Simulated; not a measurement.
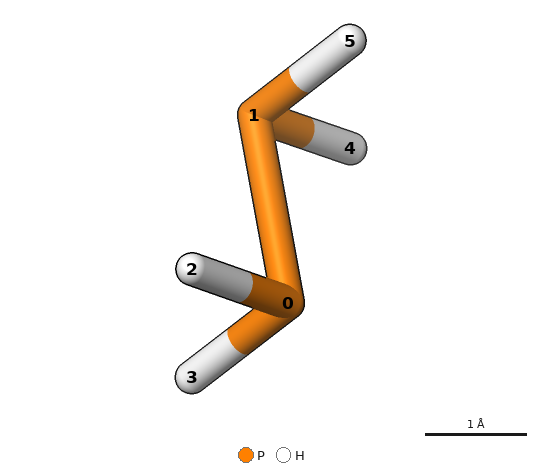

Starting geometry of the run. Atoms are numbered from 0, in the order of the input.

Input:

```yaml
crystal:
  periodic: [false, false, false]
  atoms:
    - {symbol: P, position_ang: [0.365066, -1.048844, -0.082333]}
    - {symbol: P, position_ang: [-0.365213, 1.049117, 0.078117]}
    - {symbol: H, position_ang: [-0.496956, -1.521587, 0.945031]}
    - {symbol: H, position_ang: [-0.572112, -1.392920, -1.094933]}
    - {symbol: H, position_ang: [0.502792, 1.524642, -0.942908]}
    - {symbol: H, position_ang: [0.566413, 1.389592, 1.097035]}
basis:
  gaussian: {orbitals: "6-31G*"}
hamiltonian: {xc: {name: revPBE}, dispersion: d3bjatm}
md: {timestep: 2 fs, n_steps: 50, ensemble: nvt_langevin, temperature: 1500, initial_velocities: maxwell_boltzmann, friction: 0.01, seed: 696}
```

Command:

```sh
dft run in.yaml --threads 2 --pin off --events-out ev --progress --plain --max-ram 32768MiB --backend cpu
```

Output (its end):

```
mean field -18637.28619394 eV, -684.9076348210 hartree, gradient 5.7e-6 eV, S^2 0.000000; 0 other end points of the search recorded, 0 dependent functions left out
the calculation of the forces begins
reference -18637.28622947 eV, -684.9076361266 hartree; 17, 17 occupied and 29, 29 virtual orbitals, 486 factors
md step    49: t =    98.00 fs  T =   772.9 K  F+E_penalty+E_count = -18637.59183907 eV  E_kin = 0.599399 eV  (26 SCF iters, 5 dispersion substeps)
these checks for a lower state are left out or cut short: starts, cluster_reference, orbital_swaps, neighbouring_geometries, increment
487 factors; integrals over basis functions are off by at most 7.0e-4 eV
mean field -18637.18855369 eV, -684.9040466079 hartree, gradient 2.6e-5 eV, S^2 0.000000; 0 other end points of the search recorded, 0 dependent functions left out
the calculation of the forces begins
reference -18637.18858950 eV, -684.9040479241 hartree; 17, 17 occupied and 29, 29 virtual orbitals, 487 factors
487 factors; integrals over basis functions are off by at most 7.0e-4 eV
mean field -18637.18855369 eV, -684.9040466079 hartree, gradient 2.6e-5 eV, S^2 0.000000; 1 other end points of the search recorded, 0 dependent functions left out
the calculation of the forces begins
reference -18637.18858950 eV, -684.9040479241 hartree; 17, 17 occupied and 29, 29 virtual orbitals, 487 factors
md step    50: t =   100.00 fs  T =   650.4 K  F+E_penalty+E_count = -18637.49188536 eV  E_kin = 0.504394 eV  (23 SCF iters, 5 dispersion substeps)
Total energy: -18637.49192118 eV, -684.9151951575 hartree
Atom 0 at     0.813633    -0.868267    -0.556473 Å, force     0.867438     1.229946    -1.682889 eV/Å
Atom 1 at    -0.662584     0.492593     0.422652 Å, force     1.734366     0.422249     1.974589 eV/Å
Atom 2 at     1.715062    -1.244806     0.450548 Å, force     0.232296     0.131263     0.825551 eV/Å
Atom 3 at    -0.027895    -1.861540    -0.266877 Å, force    -1.234557    -2.401956     0.203965 eV/Å
Atom 4 at    -0.572654     1.418518    -0.633444 Å, force     0.195842     0.733798    -0.205303 eV/Å
Atom 5 at     0.547346     1.035010     1.292775 Å, force    -1.795386    -0.115300    -1.115912 eV/Å
Dipole moment:     0.070168     0.014378     0.114865 e Å
```

Self-consistency was reached.

The run behind this (6 atoms in its input) needed 59 s of wall time on 2 threads (processor not recorded). The program was a development build.
